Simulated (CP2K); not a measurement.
**BSi3H8 (SMILES [SiH2]B([SiH3])[SiH3]): PM6**

What is the vertical ionisation energy of BSi3H8 at PM6? 

The calculation is run with CP2K 2026.2.

3 further runs of the same task are left out: 3 set aside as unsound or not needed.

## Step 1: The system as given

BSi3H8: 12 atoms, total charge 0, spin state doublet. SMILES: `[SiH2]B([SiH3])[SiH3]`. The coordinates come from a GFN2-xTB relaxation.

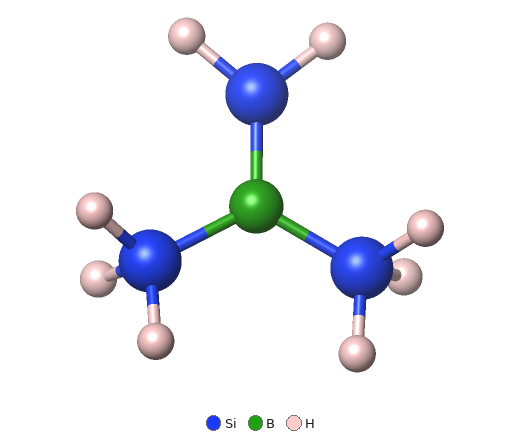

The structure, seen from a chosen angle (silicon blue, boron green, hydrogen pink).

## Step 2: Energy and gradient at PM6

The input, qs.inp:

```
&FORCE_EVAL
    METHOD QS
    &DFT
        MULTIPLICITY 2
        LSD T
        &QS
            METHOD PM6
            EPS_DEFAULT 1.0E-10
            &SE
                &COULOMB
                    CUTOFF [angstrom] 50
                    RC_RANGE [angstrom] 0
                &END COULOMB
                &EXCHANGE
                    CUTOFF [angstrom] 50
                    RC_RANGE [angstrom] 0
                &END EXCHANGE
            &END SE
        &END QS
        &POISSON
            PERIODIC NONE
            POISSON_SOLVER ANALYTIC
        &END POISSON
        &SCF
            SCF_GUESS ATOMIC
            EPS_SCF 1.0E-06
            MAX_SCF 50
            &OT
                MINIMIZER DIIS
                PRECONDITIONER FULL_ALL
            &END OT
            &OUTER_SCF
                EPS_SCF 1.0E-06
                MAX_SCF 5
            &END OUTER_SCF
        &END SCF
        &PRINT
            &MOMENTS
                PERIODIC F
                REFERENCE COM
                MAX_MOMENT 1
            &END MOMENTS
            &MO_CUBES
                NLUMO 1
                NHOMO -1
                WRITE_CUBE F
            &END MO_CUBES
            &HIRSHFELD OFF
            &END HIRSHFELD
        &END PRINT
    &END DFT
    &SUBSYS
        &CELL
            ABC 14.1 13.9 15.5
            PERIODIC NONE
        &END CELL
        &COORD
            Si    -1.299620     1.561230    -0.288680
            B     -0.093240     0.136510    -0.018730
            Si     0.088250    -0.664660     1.777280
            Si     0.947800    -0.561500    -1.545130
            H     -1.613540     2.302330    -1.528490
            H     -2.178620     2.242150     0.684880
            H      1.246310    -1.554990     1.983960
            H     -1.074560    -1.492240     2.176120
            H      0.195770     0.325200     2.874780
            H      1.740720     0.471780    -2.252460
            H      0.111210    -1.145530    -2.620060
            H      1.929540    -1.620280    -1.243480
        &END COORD
        &TOPOLOGY
            &CENTER_COORDINATES
            &END CENTER_COORDINATES
        &END TOPOLOGY
    &END SUBSYS
    &PRINT
        &FORCES ON
        &END FORCES
    &END PRINT
&END FORCE_EVAL

&GLOBAL
    PROJECT_NAME qs
    RUN_TYPE ENERGY_FORCE
    PRINT_LEVEL MEDIUM
&END GLOBAL
```

Launch:

```bash
$ OMP_NUM_THREADS=1 cp2k.psmp -i qs.inp > qs.out 2>&1
```

The log of the run:

```text
CP2K| version string:                                       CP2K version 2026.2
[...]
 GLOBAL| Method name                                                        CP2K
[...]
 GLOBAL| Run type                                                   ENERGY_FORCE
[...]
                             - Atoms:                                         12
[...]
                             - Spherical basis functions:                     39
[...]
 Number of electrons:                                                         12
[...]
     1 OT DIIS     0.15E+00    0.0     0.10646081       -10.0961057191 -1.01E+01
[...]
    10 OT DIIS     0.15E+00    0.0     0.00000059       -13.8347205327 -8.41E-10
  *** SCF run converged in    10 steps ***
  Core-core repulsion energy [eV]:                            966.84897373454680
  Core Hamiltonian energy [eV]:                              -521.98679808888971
  Two-electron integral energy [eV]:                        -1642.64813321864995
  Electronic energy [eV]:                                   -1343.31086469821480
  Total energy [eV]:                                         -376.46189096366794
  Atomic reference energy [eV]:                               382.85721467796469
  Heat of formation [kcal/mol]:                               147.47968009880466
[...]
 SE_DIPOLE| Moment [Debye]          2.57388038      -3.06932647       0.57296241
 SE_DIPOLE| Derivative [a.u.]       0.00000000       0.00000000       0.00000000
 *** WARNING in qs_scf_post_se.F:140 :: Printing of MO cube files not ***
 *** implemented for Semi-Empirical method.                           ***
 ENERGY| Total FORCE_EVAL ( QS ) energy [hartree]            -13.834720532881839
 FORCES| Atomic forces [hartree/bohr]
 FORCES|   Atom     x               y               z               |f|
 FORCES|      1 -1.68646682E-03  1.96473410E-03 -4.42811813E-04   2.62686748E-03
 FORCES|      2 -1.89802802E-03  1.89928667E-03 -4.66787661E-04   2.72537904E-03
 FORCES|      3 -1.85067098E-03 -1.93617832E-03  1.05355800E-02   1.08707045E-02
 FORCES|      4  3.63708630E-03 -1.08234456E-03 -1.02531891E-02   1.09328749E-02
 FORCES|      5  3.42431902E-03 -1.94234536E-03 -6.08901640E-03   7.25084733E-03
 FORCES|      6  7.21910658E-05 -2.24576515E-03  6.92227798E-03   7.27781595E-03
 FORCES|      7  5.81900846E-03 -2.28197911E-03 -3.83709627E-03   7.33427542E-03
 FORCES|      8 -5.22211866E-03 -1.50559798E-03 -3.67986957E-03   6.56344335E-03
 FORCES|      9  6.31424307E-04  5.90247350E-03 -1.32931498E-04   5.93763933E-03
 FORCES|     10  9.22278003E-04  5.85339509E-03  1.53481666E-03   6.12115128E-03
 FORCES|     11 -6.27424568E-03 -9.30375475E-04  1.30199752E-05   6.34286425E-03
 FORCES|     12  2.42522300E-03 -3.69530340E-03  5.89600767E-03   7.36884524E-03
 FORCES| Sum     1.31838984E-16  6.93889390E-17  1.31838984E-16
[...]
```

Run time: 2.5 s. Hardware: 1 thread of Intel Xeon Platinum 8259CL at 2.50GHz (Skylake/Cascade Lake), shared host; peak memory 0.19 GiB.

## Step 3: The singlet cation at the same level

qs.inp: that of step 2 with these lines changed.

```diff
@@ -1,6 +1,12 @@
+&GLOBAL
+    PROJECT qs
+    RUN_TYPE ENERGY_FORCE
+    PRINT_LEVEL MEDIUM
+&END GLOBAL
+
 &FORCE_EVAL
-    METHOD QS
+    METHOD Quickstep
     &DFT
-        MULTIPLICITY 2
-        LSD T
+        CHARGE 1
+        MULTIPLICITY 1
         &QS
@@ -27,3 +33,3 @@
             MAX_SCF 50
-            &OT
+            &OT ON
                 MINIMIZER DIIS
@@ -53,3 +59,3 @@
         &CELL
-            ABC 14.1 13.9 15.5
+            ABC [angstrom] 14.1 13.9 15.5
             PERIODIC NONE
@@ -80,7 +86 @@
 &END FORCE_EVAL
-
-&GLOBAL
-    PROJECT_NAME qs
-    RUN_TYPE ENERGY_FORCE
-    PRINT_LEVEL MEDIUM
-&END GLOBAL
```

Launch:

```bash
$ OMP_NUM_THREADS=1 cp2k.psmp qs.inp > qs.out
```

The log of the run, shortened:

```text
CP2K| version string:                                       CP2K version 2026.2
[...]
 GLOBAL| Method name                                                        CP2K
[...]
 GLOBAL| Run type                                                   ENERGY_FORCE
[...]
                             - Atoms:                                         12
[...]
                             - Spherical basis functions:                     39
[...]
 Number of electrons:                                                         22
[...]
     1 OT DIIS     0.15E+00    0.0     0.22720251        -9.7832824744 -9.78E+00
[...]
     9 OT DIIS     0.15E+00    0.0     0.00000056       -13.5519487155 -4.03E-10
  *** SCF run converged in     9 steps ***
  Core-core repulsion energy [eV]:                            966.84897373454680
  Core Hamiltonian energy [eV]:                              -499.75500935443335
  Two-electron integral energy [eV]:                        -1671.72248576312336
  Electronic energy [eV]:                                   -1335.61625223599503
  Total energy [eV]:                                         -368.76727850144835
  Atomic reference energy [eV]:                               382.85721467796469
  Heat of formation [kcal/mol]:                               324.92167289044232
[...]
 SE_DIPOLE| Moment [Debye]          3.77044021      -4.44647589       0.84620909
 SE_DIPOLE| Derivative [a.u.]       0.00000000       0.00000000       0.00000000
 *** WARNING in qs_scf_post_se.F:140 :: Printing of MO cube files not ***
 *** implemented for Semi-Empirical method.                           ***
 ENERGY| Total FORCE_EVAL ( QS ) energy [hartree]            -13.551948715515515
[...]
```

Wall time 1.7 s (1 thread of Intel Xeon Platinum 8259CL at 2.50GHz (Skylake/Cascade Lake), shared host); peak memory 0.19 GiB.

## Step 4: Summary of results

Level: PM6.

```
                                                 quantity           value
                             doublet BSi3H8: total energy    -13.83472 Eh
                            doublet BSi3H8: dipole moment          4.05 D
doublet BSi3H8: heat of formation at this unrelaxed shape  147.5 kcal/mol
                 doublet BSi3H8: largest force on an atom      0.562 eV/Å
                             singlet cation: total energy    -13.55195 Eh
singlet cation: heat of formation at this unrelaxed shape  324.9 kcal/mol
                 singlet cation: largest force on an atom      2.740 eV/Å
       vertical ionisation energy (to the singlet cation)        7.695 eV
```

The vertical ionisation energy comes to 7.69 eV (742 kJ/mol). The largest force (doublet BSi3H8) is 0.56 eV/Å: the shape isn't a stationary point for this species at this level. Only the singlet of the ionised species was computed; a triplet could lie lower.
